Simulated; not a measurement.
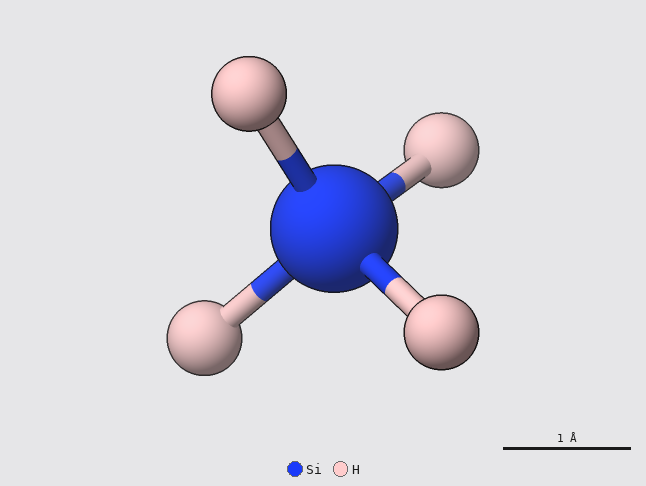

A ball-and-stick model of a molecule. Every bond is drawn as one stick, whatever its order.

The geometry was computed by an optimisation with PBE0-D4/def2-TZVP.

Description:

The molecule is SiH4. This geometry has Td symmetry. Coordination: 1 Si tetrahedral.

The parts below concern this one geometry. Atoms keep their numbers from picture to picture.

**Electronic properties**

Properties computed with RKS PBE0-D4/def2-TZVPP.

What does the calculation give?

- HOMO energy (Kohn–Sham orbital): −9.86 eV
- LUMO energy (Kohn–Sham orbital): 1.06 eV
- HOMO–LUMO gap: 10.92 eV

**Charges**

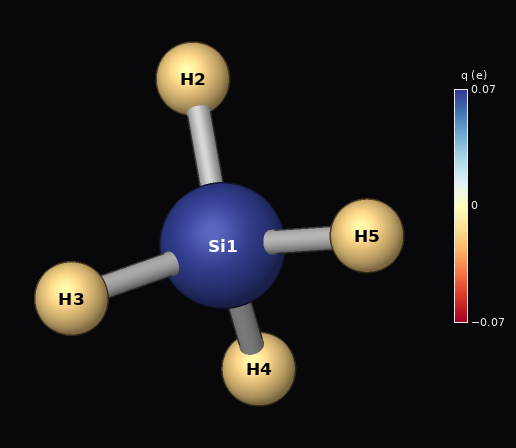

Atoms are coloured by their Mulliken charges. Properties computed with RKS PBE0-D4/def2-TZVP.

List the Mulliken charges.

```tsv
atom	value (e)
Si1	0.07
H2	−0.02
H3	−0.02
H4	−0.02
H5	−0.02
```

**Vibrations**

Harmonic vibrations computed with RKS PBE0-D4/def2-TZVP at a stationary point of the same level.

> How many vibrational modes are there, and where do they lie?

9 modes: 907, 907, 907, 969, 969, 2235, 2245, 2245, 2245 cm⁻¹.

**Thermal motion**

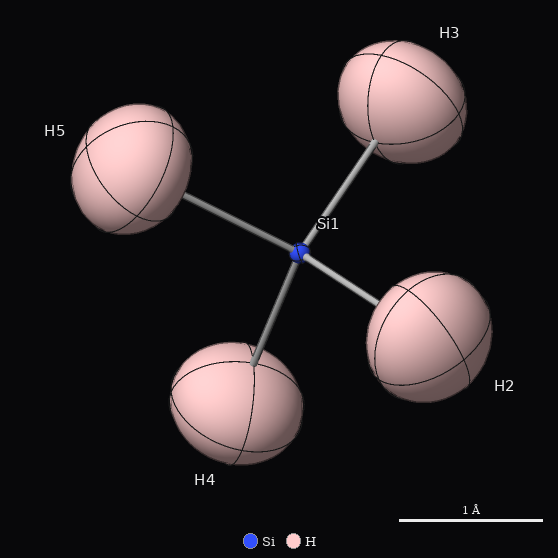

Displacement ellipsoids at the 50 % level, enlarged 3 times, from the internal vibrations of the free molecule (harmonic, no overall translation or rotation; no half-axis is drawn under 0.075 Å). Vibrations computed with RKS PBE0-D4/def2-TZVP. Temperature: 200 K.

Give the displacement parameters, one line for each set of equivalent atoms.

```csv
atom,U_eq (Å²),rms amplitudes (Å)
Si1,0.00007,"0.008, 0.008, 0.008"
"H2, H3, H4, H5",0.0095,"0.085, 0.103, 0.103"
```

Mulliken values depend strongly on the basis set and can even reverse the polarity of a bond.

Wall times with 5 atoms in the input: PBE0-D4/def2-TZVPP, 0.3 s; PBE0-D4/def2-TZVP relaxation, 1.1 s; PBE0-D4/def2-TZVP vibrational analysis, 1.6 s. They ran on 4 threads of Arm Neoverse V2. Launch command: `dft run in.yaml --threads 4 --pin off --events-out ev --progress --plain --max-ram 9574MiB`. The times give a sense of scale, and aren't a controlled comparison. The hosts were shared with other jobs. The program was a development build.
